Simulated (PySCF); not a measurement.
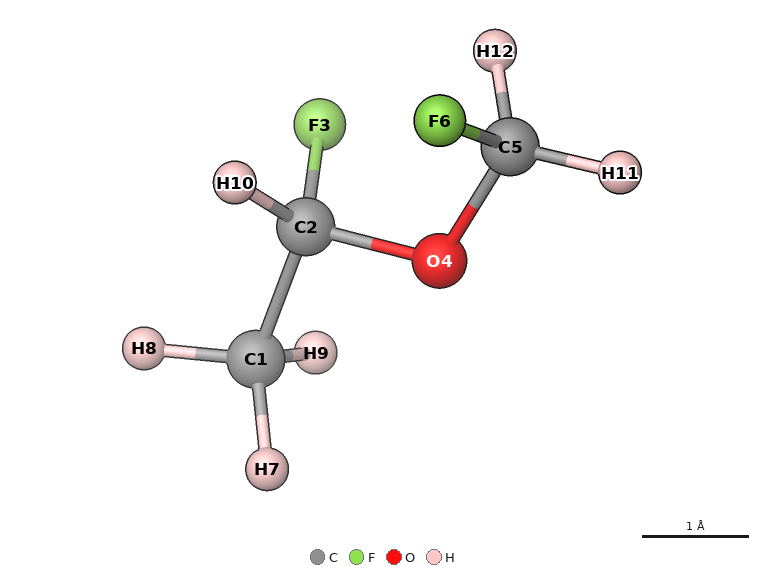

Orthographic view. Distant atoms are faded towards the background colour. Geometry: a frame of a GFN2-xTB molecular-dynamics simulation, not a minimum.

Write a MOL file (V2000) with the atoms in numerical order, bonds sorted by atom number with the orders drawn, and coordinates in the frame of the picture: x right, y up, z towards the viewer, origin at the mean position.

```
C3H6F2O
                    3D

 12 11  0  0  0  0  0  0  0  0999 V2000
   -1.0100   -1.1800   -0.8900 C   0  0  0  0  0  0  0  0  0  0  0  0
   -0.5400    0.0700   -0.1600 C   0  0  2  0  0  0  0  0  0  0  0  0
   -0.4000    1.0400   -1.1500 F   0  0  0  0  0  0  0  0  0  0  0  0
    0.7300   -0.2500    0.2600 O   0  0  0  0  0  0  0  0  0  0  0  0
    1.4000    0.8300    0.9100 C   0  0  0  0  0  0  0  0  0  0  0  0
    0.7400    1.0800    2.0900 F   0  0  0  0  0  0  0  0  0  0  0  0
   -0.9000   -2.2300   -0.4200 H   0  0  0  0  0  0  0  0  0  0  0  0
   -2.0700   -1.0800   -1.0100 H   0  0  0  0  0  0  0  0  0  0  0  0
   -0.4400   -1.1200   -1.8300 H   0  0  0  0  0  0  0  0  0  0  0  0
   -1.2100    0.4900    0.6500 H   0  0  0  0  0  0  0  0  0  0  0  0
    2.4500    0.5900    1.2600 H   0  0  0  0  0  0  0  0  0  0  0  0
    1.2600    1.7500    0.2900 H   0  0  0  0  0  0  0  0  0  0  0  0
  1  2  1  0
  1  7  1  0
  1  8  1  0
  1  9  1  0
  2  3  1  0
  2  4  1  0
  2 10  1  0
  4  5  1  0
  5  6  1  0
  5 11  1  0
  5 12  1  0
M  END
```

The PBE0/pcSseg-1 NMR shielding run behind this (12 atoms in its input) took 24 s of wall time on one thread (processor not recorded).
